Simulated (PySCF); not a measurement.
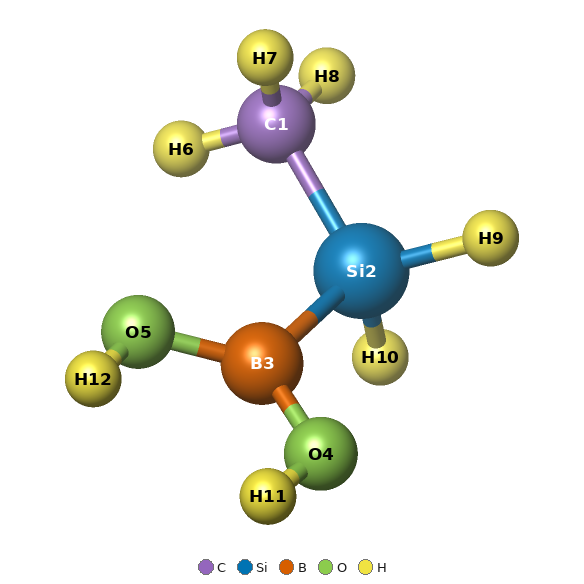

The geometry was computed by an optimisation with PBE0-D3(BJ)/def2-SVP. No frequency run is at hand to confirm it as a minimum. Method: B3LYP/pcJ-1 indirect spin-spin coupling, non-relativistic, gas phase (PySCF 2.14.0). Isotopes: 11B, 13C, 1H, 17O, 29Si.

Give the spin–spin coupling constants of these pairs, with the number of bonds between them: C1/Si2, Si2/H9, Si2/H10, Si2/B3, C1/B3, Si2/H7, Si2/H8, Si2/O4, B3/H12, Si2/H11, Si2/H12, B3/H8.

```tsv
pair	bonds apart	J (Hz)
C1, Si2	1	−47.5
Si2, H9	1	−194.1
Si2, H10	1	−188.6
Si2, B3	1	−128.7
C1, B3	2	3.6
Si2, H7	2	5.5
Si2, H8	2	6.6
Si2, O4	2	25.8
B3, H12	2	−6.2
Si2, H11	3	−12.2
Si2, H12	3	−12.3
B3, H8	3	8.3
```

The B3LYP/pcJ-1 indirect spin-spin coupling run behind this (12 atoms in its input) took 25 s on one thread (processor not recorded).
